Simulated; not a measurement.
## SbP (model cell, started as CsCl type), mode at q = (0, 0.25, -0.5) of 112.3i cm⁻¹, pattern of space group no. 67: energy from the parent against largest atomic shift, fitted and tested on a withheld row

System: SbP (model cell, started as CsCl type), mode at q = (0, 0.25, -0.5) of 112.3i cm⁻¹, pattern of space group no. 67, 4 Sb and 4 P in the cell. Cell as run: a = 3.407, b = 6.815, c = 7.619 Å, angles 63.4, 90.0, 90.0°, 8 atoms. From the study “What SbP (model cell, started as CsCl type) distorts into”.

Method: DFT PBEsol, scalar-relativistic, plane waves, PAW. Settings shared by all rows: cutoff 420 eV, Methfessel-Paxton occupations, smearing width 0.15 eV. Each path keeps the symmetry of its pattern, so a lower phase may lie along a pattern not tried. Spin-orbit coupling is left out, which can matter for the heavy elements here. A phonon run warned that its eigensolver left some bands unconverged in a pass. The starting cell was built on a prototype and not taken from a measurement, so the phase need not exist.

The table, with one value held back:

```csv
largest atomic shift (Å),energy from the parent (meV/atom)
0,0.00
0.04,?
0.08,-1.98
0.14,-6.05
0.22,-12.46
0.32,-15.57
0.45,-2.96
0.6,39.06
```

What energy from the parent should the row at largest atomic shift = 0.04 Å hold? Fit a suitable law to the other rows.

**Law.** Measured from the parent, where it is zero, the energy is expanded in even powers of the amplitude, as for a mode whose two signs are alike. In symbols, E = c2 u² + c4 u⁴ + c6 u⁶, with energy from the parent in meV/atom.

**Fit.** Least squares on 6 rows gives c2 = -348.636, c4 = 2141.94 and c6 = -2422.73.

```csv
largest atomic shift (Å),computed,fit,computed − fit
0.08,-1.98,-2.144,0.164
0.14,-6.05,-6.029,-0.021
0.22,-12.46,-12.131,-0.329
0.32,-15.57,-15.842,0.272
0.45,-2.96,-2.884,-0.076
0.6,39.06,39.052,0.008
```

The quadratic term is negative, so the parent is unstable along this mode; the fit's minimum lies at u = 0.312 Å, 15.9 meV/atom down.

**Prediction.** At largest atomic shift = 0.04 Å the law predicts -0.552 meV/atom. The computed value is -0.51 meV/atom, 0.042 above the prediction. The row lies between zero, where the law vanishes, and the first fitted row, so this is an interpolation. The miss is smaller than the rms residual of the fit, 0.189.

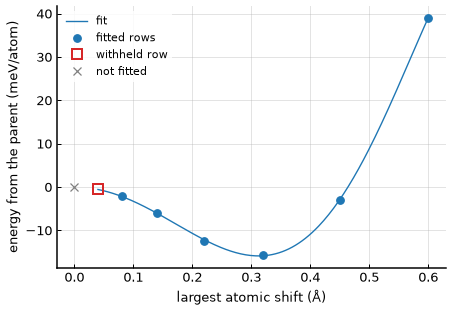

The rows, the fitted law and the withheld row.

Wall times in the study that this comes from, which may hold more runs than are used here (PBEsol, SbP, cutoff 420 eV), all on 4 threads of Arm Neoverse V2, shared host:

| run | atoms | k-mesh | q-mesh | runs | wall time |
| --- | --- | --- | --- | --- | --- |
| SCF | 2 | 6×6×6 | – | 1 | 0.49 s |
| cell relaxation | 2 | 6×6×6 | – | 1 | 1.4 s |
| cell relaxation | 2 | 12×12×12 | – | 2 | 1.5 to 3 s each |
| DFPT phonons | 2 | 12×12×12 | – | 1 | 5.8 s |
| DFPT phonons | 2 | 12×12×12 | 4×4×4 | 1 | 2.5 min |
| SCF | 4 | 12×8×8 | – | 9 | 2.2 to 3.6 s each |
| cell relaxation | 4 | 12×8×8 | – | 1 | 24 s |
| cell relaxation | 4 | 8×8×10 | – | 1 | 11 s |
| DFPT phonons | 4 | 8×8×10 | – | 1 | 40 s |
| SCF | 8 | 10×6×6 | – | 8 | 7.7 to 8.6 s each |

[Logs are printed without paths, hosts, clocks, repeated set-up lines and the standing remarks that a program may print on its own settings, such as how far it seeks lower states.]

[Hosts, paths, dates, database ids (printed as entryN), source tags and the programs' standing remarks are cut or masked in the printed files.]
